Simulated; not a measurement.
**Molecular dynamics, with input and output: CH$_{3}$AsFNO (part 3 of 3)**

CH$_{3}$AsFNO; RKS PBE-D4/def2-SVP. It belongs to a series of runs on one base structure; here: dynamics from the highest image of the converged band.

Geometry of the input (Å):
```
N  -0.2173  0.7119  1.2210
C  0.5262  -0.1198  0.6435
F  1.1753  -1.1614  1.2006
O  0.8139  -0.0831  -0.6893
As -0.6292  0.5597  -2.2237
H  -0.2545  0.5457  2.2360
H  0.4389  -0.8820  -1.2566
H  -1.7612  0.3720  -1.1875
```

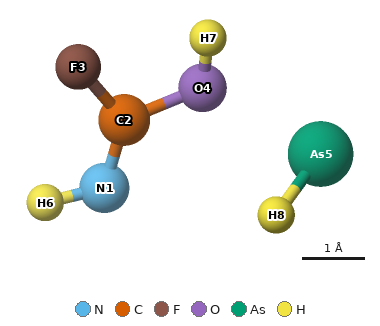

*The geometry at step 117 of the log (ball-and-stick view, seen at a tilt; atoms are numbered from 1 in the order of the input).*

Trajectory as extended XYZ, continued
```
8
Properties=species:S:1:pos:R:3:forces:R:3 step=25 time_fs=12.5 energy=-68148.58176 temperature=27.9
N    -0.2008    0.7111    1.2412   -0.0945   0.3665  -1.4268
C     0.5257   -0.1124    0.6405   -0.0666   0.0470  -0.0927
F     1.1637   -1.1626    1.1904    0.0898  -0.0730  -0.2699
O     0.7811   -0.0570   -0.7097    0.2971  -0.2669   0.5734
As   -0.6236    0.5545   -2.2198    0.3753   0.2252  -0.7351
H    -0.2595    0.5133    2.2168   -0.0280  -0.1855   1.4446
H     0.5019   -0.9024   -1.2284    0.0446   0.0000  -0.0229
H    -1.7161    0.3442   -1.2120   -0.6177  -0.1134   0.5295
8
Properties=species:S:1:pos:R:3:forces:R:3 step=33 time_fs=16.5 energy=-68148.59573 temperature=45.8
N    -0.1993    0.7140    1.2419   -0.3658   0.0919   1.3740
C     0.5233   -0.1074    0.6375    0.0692  -0.2906   0.1753
F     1.1616   -1.1648    1.1835    0.0672  -0.0066  -0.2886
O     0.7754   -0.0538   -0.7063    0.3562  -0.1268   0.3578
As   -0.6219    0.5533   -2.2199   -0.4009   0.1071  -0.0791
H    -0.2401    0.5060    2.2866    0.1326   0.2815  -1.3667
H     0.5354   -0.9032   -1.2251    0.0098  -0.0765   0.0010
H    -1.7603    0.3252   -1.1780    0.1317   0.0201  -0.1737
8
Properties=species:S:1:pos:R:3:forces:R:3 step=42 time_fs=21.0 energy=-68148.58875 temperature=37.0
N    -0.2011    0.7190    1.2521    0.1764   0.1852  -1.6504
C     0.5209   -0.1050    0.6369   -0.2183   0.0133   0.4396
F     1.1599   -1.1673    1.1731    0.0519   0.0158  -0.1731
O     0.7730   -0.0518   -0.6987    0.2803  -0.1800   0.0074
As   -0.6209    0.5523   -2.2202   -0.7156   0.0221   0.2192
H    -0.2019    0.5299    2.2300   -0.0623  -0.2177   1.5248
H     0.5758   -0.9125   -1.2191    0.0148   0.0793   0.1045
H    -1.7898    0.3069   -1.1675    0.4728   0.0820  -0.4720
8
Properties=species:S:1:pos:R:3:forces:R:3 step=50 time_fs=25.0 energy=-68148.61563 temperature=71.1
N    -0.2017    0.7248    1.2519    0.1149  -0.0970   0.9957
C     0.5165   -0.1037    0.6420   -0.0488  -0.1556   0.3531
F     1.1589   -1.1694    1.1624    0.0587  -0.0244   0.0048
O     0.7738   -0.0517   -0.6916    0.1822   0.0722  -0.1018
As   -0.6214    0.5515   -2.2201    0.0111   0.1906  -0.4446
H    -0.1738    0.5385    2.2925   -0.1009   0.1785  -1.0490
H     0.6137   -0.9136   -1.1994    0.0059  -0.0911   0.0511
H    -1.7526    0.3011   -1.2224   -0.2231  -0.0732   0.1906
8
Properties=species:S:1:pos:R:3:forces:R:3 step=58 time_fs=29.0 energy=-68148.62145 temperature=78.2
N    -0.2007    0.7300    1.2576    0.1738   0.0392  -0.2109
C     0.5114   -0.1039    0.6512    0.0493  -0.0640  -0.0140
F     1.1584   -1.1718    1.1517    0.0526  -0.0971   0.2271
O     0.7762   -0.0510   -0.6853   -0.0040   0.0806  -0.1164
As   -0.6219    0.5511   -2.2209    0.3566   0.2599  -0.7090
H    -0.1616    0.5632    2.2661   -0.1449  -0.0246   0.2915
H     0.6532   -0.9253   -1.1710    0.0385  -0.0414   0.0538
H    -1.7452    0.2848   -1.2526   -0.5219  -0.1525   0.4781
8
Properties=species:S:1:pos:R:3:forces:R:3 step=67 time_fs=33.5 energy=-68148.63021 temperature=89.5
N    -0.1975    0.7364    1.2615    0.1152   0.0143   0.3408
C     0.5064   -0.1050    0.6614    0.1910   0.0188  -0.2468
F     1.1583   -1.1754    1.1419    0.0401  -0.1911   0.4149
O     0.7788   -0.0496   -0.6797   -0.1627  -0.0107  -0.1227
As   -0.6219    0.5511   -2.2232   -0.5295   0.0245   0.0961
H    -0.1731    0.5872    2.2849   -0.1223  -0.0012  -0.2274
H     0.7048   -0.9428   -1.1286    0.0721   0.0764   0.0507
H    -1.8066    0.2449   -1.2216    0.3961   0.0690  -0.3057
8
Properties=species:S:1:pos:R:3:forces:R:3 step=75 time_fs=37.5 energy=-68148.62485 temperature=82.9
N    -0.1933    0.7424    1.2660    0.0870  -0.1099   0.7036
C     0.5043   -0.1057    0.6675    0.1903   0.1650  -0.1650
F     1.1585   -1.1802    1.1367   -0.0029  -0.2108   0.4820
O     0.7796   -0.0482   -0.6758   -0.2340   0.1385  -0.0223
As   -0.6229    0.5513   -2.2253   -0.5769  -0.0015   0.1557
H    -0.2011    0.6029    2.3026   -0.0242   0.0049  -0.7220
H     0.7623   -0.9508   -1.0846    0.0982  -0.0813  -0.0809
H    -1.8134    0.2168   -1.2292    0.4626   0.0952  -0.3511
8
Properties=species:S:1:pos:R:3:forces:R:3 step=83 time_fs=41.5 energy=-68148.62606 temperature=84.6
N    -0.1877    0.7475    1.2744    0.2533  -0.1078  -1.3713
C     0.5045   -0.1041    0.6715    0.0985   0.3122  -0.0290
F     1.1586   -1.1867    1.1353   -0.0923  -0.1229   0.4615
O     0.7782   -0.0459   -0.6723   -0.2242  -0.1404  -0.0867
As   -0.6249    0.5515   -2.2271    0.2475   0.2113  -0.4954
H    -0.2360    0.6138    2.2644   -0.0350  -0.2277   1.2170
H     0.8342   -0.9627   -1.0495    0.0849   0.2121  -0.0215
H    -1.7614    0.1996   -1.2806   -0.3327  -0.1368   0.3254
8
Properties=species:S:1:pos:R:3:forces:R:3 step=92 time_fs=46.0 energy=-68148.63020 temperature=90.2
N    -0.1795    0.7516    1.2750   -0.2398  -0.1243   1.2235
C     0.5070   -0.0988    0.6754    0.3355  -0.1741  -0.0146
F     1.1579   -1.1950    1.1382   -0.1913   0.0568   0.3456
O     0.7741   -0.0442   -0.6692   -0.1594   0.1414  -0.0359
As   -0.6267    0.5522   -2.2304    0.2360   0.2043  -0.4278
H    -0.2712    0.5988    2.3196    0.2480   0.0774  -1.2801
H     0.9309   -0.9494   -1.0173    0.0845  -0.0399  -0.0940
H    -1.7546    0.1573   -1.2872   -0.3134  -0.1416   0.2832
8
Properties=species:S:1:pos:R:3:forces:R:3 step=100 time_fs=50.0 energy=-68148.62552 temperature=84.5
N    -0.1737    0.7539    1.2830    0.2348   0.0270  -1.6654
C     0.5131   -0.0955    0.6787    0.1612  -0.1112  -0.0278
F     1.1556   -1.2020    1.1437   -0.2360   0.2014   0.2394
O     0.7689   -0.0420   -0.6671    0.0282  -0.0854  -0.0811
As   -0.6279    0.5532   -2.2341   -0.5247  -0.1049   0.2756
H    -0.2738    0.5867    2.2551   -0.0768  -0.2609   1.6394
H     1.0287   -0.9326   -0.9999   -0.0255   0.1888   0.0169
H    -1.7931    0.0997   -1.2525    0.4387   0.1453  -0.3970
8
Properties=species:S:1:pos:R:3:forces:R:3 step=108 time_fs=54.0 energy=-68148.64052 temperature=103.5
N    -0.1667    0.7558    1.2816   -0.1968  -0.2650   1.3121
C     0.5216   -0.0941    0.6816    0.1381  -0.3006  -0.0417
F     1.1515   -1.2074    1.1512   -0.1889   0.2485   0.1364
O     0.7639   -0.0401   -0.6655    0.1219   0.0512  -0.0277
As   -0.6299    0.5541   -2.2374   -0.4164  -0.0998   0.2298
H    -0.2737    0.5527    2.3169    0.2392   0.2281  -1.2388
H     1.1243   -0.8946   -0.9829   -0.0289   0.0139  -0.0380
H    -1.7762    0.0602   -1.2683    0.3320   0.1238  -0.3320
8
Properties=species:S:1:pos:R:3:forces:R:3 step=117 time_fs=58.5 energy=-68148.63788 temperature=99.9
N    -0.1600    0.7548    1.2897    0.3595  -0.1355  -1.1559
C     0.5325   -0.0962    0.6843   -0.2619   0.0951  -0.0240
F     1.1452   -1.2111    1.1610   -0.0763   0.2124   0.0628
O     0.7598   -0.0378   -0.6641    0.2824  -0.0931   0.0299
As   -0.6330    0.5550   -2.2407    0.4728   0.2866  -0.4875
H    -0.2438    0.5399    2.2643   -0.1096  -0.1637   1.2123
H     1.2256   -0.8454   -0.9702   -0.1244   0.0753  -0.0391
H    -1.7140    0.0301   -1.3317   -0.5425  -0.2770   0.4014
8
Properties=species:S:1:pos:R:3:forces:R:3 step=125 time_fs=62.5 energy=-68148.65382 temperature=120.1
N    -0.1512    0.7518    1.2912    0.0623  -0.2319   0.7987
C     0.5394   -0.0976    0.6863   -0.2426  -0.0258  -0.0572
F     1.1388   -1.2127    1.1702    0.0444   0.1271  -0.0082
O     0.7588   -0.0362   -0.6625    0.3033  -0.0318   0.0340
As   -0.6351    0.5563   -2.2445    0.1544   0.1205  -0.1779
H    -0.2224    0.5205    2.3080    0.0159   0.1932  -0.6432
H     1.2980   -0.7950   -0.9664   -0.1282  -0.0248  -0.0555
H    -1.7246   -0.0315   -1.3419   -0.2093  -0.1266   0.1094
8
Properties=species:S:1:pos:R:3:forces:R:3 step=133 time_fs=66.5 energy=-68148.63692 temperature=98.2
N    -0.1413    0.7469    1.2977   -0.0066   0.0714   0.4485
C     0.5432   -0.0993    0.6876   -0.1706  -0.1146  -0.0715
F     1.1328   -1.2132    1.1794    0.1396   0.0342  -0.0774
O     0.7606   -0.0350   -0.6606    0.2297   0.0765   0.0275
As   -0.6369    0.5577   -2.2486   -0.4959  -0.2756   0.3929
H    -0.2035    0.5202    2.3048   -0.0565   0.0850  -0.2411
H     1.3517   -0.7484   -0.9708   -0.1019  -0.1321  -0.0391
H    -1.7636   -0.1096   -1.3379    0.4621   0.2552  -0.4398
8
Properties=species:S:1:pos:R:3:forces:R:3 step=142 time_fs=71.0 energy=-68148.64578 temperature=109.4
N    -0.1299    0.7428    1.3075   -0.0495   0.3232  -0.1785
C     0.5448   -0.1027    0.6882   -0.1104  -0.0994   0.0591
F     1.1274   -1.2134    1.1890    0.2152  -0.0864  -0.1497
O     0.7654   -0.0329   -0.6583    0.1927   0.0572  -0.0359
As   -0.6399    0.5588   -2.2524   -0.1468  -0.1001   0.1356
H    -0.1953    0.5258    2.3023   -0.0891  -0.0733   0.2829
H     1.3892   -0.7154   -0.9802   -0.1712  -0.0928   0.0462
H    -1.7371   -0.1588   -1.4015    0.1590   0.0716  -0.1597
8
Properties=species:S:1:pos:R:3:forces:R:3 step=150 time_fs=75.0 energy=-68148.61668 temperature=72.7
N    -0.1204    0.7428    1.3144   -0.2551   0.1536   0.9763
C     0.5446   -0.1070    0.6895   -0.0586  -0.0377   0.2310
F     1.1244   -1.2144    1.1962    0.2437  -0.1886  -0.2094
O     0.7716   -0.0304   -0.6565   -0.0147   0.1841   0.0428
As   -0.6428    0.5596   -2.2555    0.5865   0.3947  -0.3945
H    -0.2011    0.5199    2.3410    0.0782   0.1376  -1.0458
H     1.3975   -0.7034   -0.9832   -0.0572  -0.2157   0.0074
H    -1.6910   -0.1942   -1.4823   -0.5229  -0.4280   0.3921
8
Properties=species:S:1:pos:R:3:forces:R:3 step=158 time_fs=79.0 energy=-68148.62828 temperature=87.7
N    -0.1129    0.7449    1.3269    0.1486   0.3169  -1.7048
C     0.5434   -0.1113    0.6936   -0.1670   0.3337   0.2539
F     1.1233   -1.2168    1.2017    0.2014  -0.2180  -0.2441
O     0.7780   -0.0265   -0.6543    0.0970  -0.0367   0.1028
As   -0.6448    0.5610   -2.2593    0.1110   0.0282  -0.0063
H    -0.2026    0.5219    2.2918   -0.1525  -0.3390   1.4817
H     1.3916   -0.7184   -0.9825   -0.2229  -0.0126   0.0844
H    -1.7064   -0.2820   -1.5172   -0.0157  -0.0725   0.0323
8
Properties=species:S:1:pos:R:3:forces:R:3 step=167 time_fs=83.5 energy=-68148.61534 temperature=71.3
N    -0.1044    0.7502    1.3298   -0.4403  -0.0797   1.3055
C     0.5403   -0.1122    0.7016    0.1690   0.0361  -0.0242
F     1.1240   -1.2215    1.2056    0.0916  -0.1481  -0.2800
O     0.7857   -0.0219   -0.6503   -0.1141   0.0990   0.3164
As   -0.6469    0.5626   -2.2635   -0.4001  -0.4705   0.3962
H    -0.2152    0.4941    2.3571    0.2044   0.3221  -1.3503
H     1.3536   -0.7476   -0.9717   -0.0417  -0.1681  -0.0404
H    -1.7228   -0.3890   -1.5524    0.5311   0.4091  -0.3233
8
Properties=species:S:1:pos:R:3:forces:R:3 step=175 time_fs=87.5 energy=-68148.64552 temperature=110.0
N    -0.1005    0.7547    1.3402    0.0341   0.2267  -1.4680
C     0.5393   -0.1117    0.7086    0.1522   0.1987  -0.1787
F     1.1254   -1.2270    1.2066   -0.0327  -0.0182  -0.2662
O     0.7918   -0.0174   -0.6439    0.0203  -0.2338   0.2851
As   -0.6494    0.5632   -2.2665    0.0547  -0.1036   0.1218
H    -0.2063    0.4997    2.2966   -0.1505  -0.2462   1.5027
H     1.3062   -0.7917   -0.9647   -0.1851   0.1351   0.0180
H    -1.6648   -0.4299   -1.6270    0.1069   0.0413  -0.0146
8
Properties=species:S:1:pos:R:3:forces:R:3 step=183 time_fs=91.5 energy=-68148.64543 temperature=109.7
N    -0.0975    0.7605    1.3423   -0.3005  -0.2804   0.9962
C     0.5404   -0.1092    0.7137    0.2077   0.0119  -0.0562
F     1.1266   -1.2327    1.2055   -0.1148   0.0927  -0.2463
O     0.7978   -0.0145   -0.6346   -0.1761  -0.0197   0.2246
As   -0.6517    0.5636   -2.2692    0.6254   0.4871  -0.2000
H    -0.2064    0.4922    2.3560    0.1676   0.3280  -0.9437
H     1.2372   -0.8250   -0.9587    0.0306  -0.0763  -0.1155
H    -1.5933   -0.4689   -1.7025   -0.4398  -0.5434   0.3410
8
Properties=species:S:1:pos:R:3:forces:R:3 step=192 time_fs=96.0 energy=-68148.66837 temperature=138.7
N    -0.0969    0.7642    1.3518    0.1458  -0.1460  -0.7812
C     0.5443   -0.1057    0.7189   -0.0220   0.1342   0.2047
F     1.1269   -1.2381    1.2019   -0.1607   0.1848  -0.1646
O     0.8029   -0.0122   -0.6222   -0.0829  -0.2430  -0.1545
As   -0.6531    0.5649   -2.2726    0.0299  -0.2211   0.2062
H    -0.1864    0.5240    2.3307   -0.0325  -0.0839   0.7139
H     1.1583   -0.8635   -0.9672   -0.0329   0.2123   0.0035
H    -1.5712   -0.5876   -1.7391    0.1552   0.1626  -0.0280
8
Properties=species:S:1:pos:R:3:forces:R:3 step=200 time_fs=100.0 energy=-68148.64907 temperature=113.9
N    -0.0956    0.7654    1.3557    0.0511  -0.1156   0.1725
C     0.5480   -0.1014    0.7258   -0.0050  -0.1266   0.1809
F     1.1257   -1.2414    1.1973   -0.1430   0.2035  -0.0486
O     0.8063   -0.0119   -0.6123   -0.2446   0.1160  -0.2775
As   -0.6541    0.5658   -2.2753   -0.2258  -0.6333   0.4000
H    -0.1663    0.5527    2.3631    0.0382   0.0314  -0.1898
H     1.0876   -0.8756   -0.9786    0.1176  -0.0517  -0.0510
H    -1.5362   -0.6770   -1.7700    0.4114   0.5762  -0.1866
```

Results in brief

```tsv
quantity	value
outcome	finished
mean temperature over the second half	102 K
trajectory	200 steps, 100 fs
ensemble	nve
temperature in the input	100.0 K
time step	0.5 fs
potential energy (last step)	−68148.6491 eV
mean-field energy (last step)	−68148.4940 eV
largest force (length of the vector) (last step)	0.782 eV/Å
wall time	9.7 min (CPU time 19 min)
peak memory	0.3 GiB
```

Remarks

So short a trajectory is not equilibrated.

Hardware used: 2 threads of Arm Neoverse N1. The host was shared, and the program was a development build.
